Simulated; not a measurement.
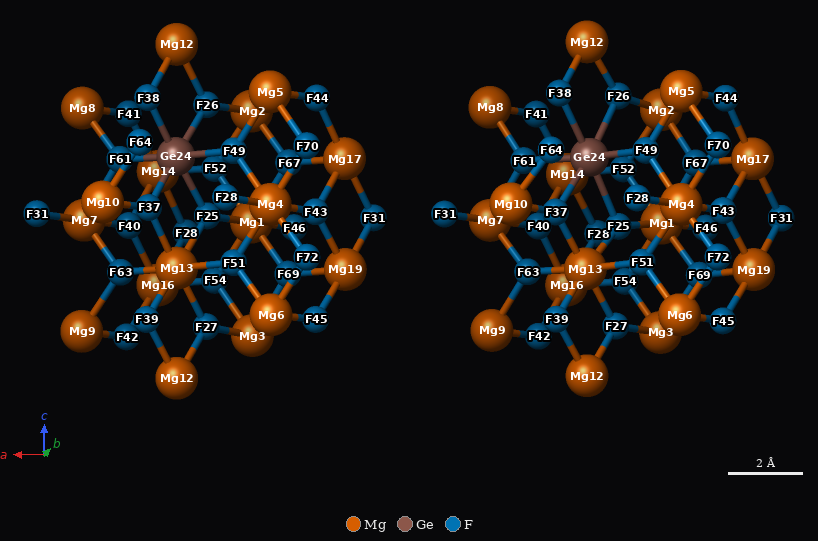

Two geometries of a defect cell of composition Mg22Ge2F48, drawn at one scale. One is the start of a relaxation, the other its converged end. The picture is a ball-and-stick view of the atoms within 5.0 Å of the atom that moves most (axes of the cell of the calculation (origin shifted)), seen from a free direction.

These are results of an electronic-structure code, DFT, PBEsol, PAW, plane waves, not measurements. (plane-wave cutoff 420 eV; k-point mesh 1 × 1 × 1; mesh shifted by (0.25, 0.25, 0.25); no spin polarisation; atoms relaxed in a fixed cell; force threshold 0.03 eV/Å; at most 80 steps)

Which of the two is the end point?

The right one is the relaxed one. Over 5 geometry steps the energy falls by 3.050 eV per cell of the calculation. Largest force component: 2.3 eV/Å at the start, 0.022 eV/Å at the end. The largest move is that of F25, 0.30 Å along [−1 −1 −3]. Largest moves by element: F 0.30 Å, Ge 0.17 Å, Mg 0.10 Å. The cell doesn't change. Among the contacts that change: Ge24–F37 1.977 → 2.211 Å, Ge24–F26 1.993 → 2.191 Å, Ge24–F25 2.012 → 2.197 Å, Ge24–F61 1.958 → 2.139 Å. Among the angles between lasting bonds that change: Mg1–F25–Mg13 129.9° → 145.6°, Mg1–F25–Ge24 130.5° → 117.7°, Mg2–F26–Mg12 129.7° → 141.5°. Cost: 6.3 s on 1 × NVIDIA GB300 Max-Q with 8 threads of Arm Neoverse-V2, peak memory 2 GiB.
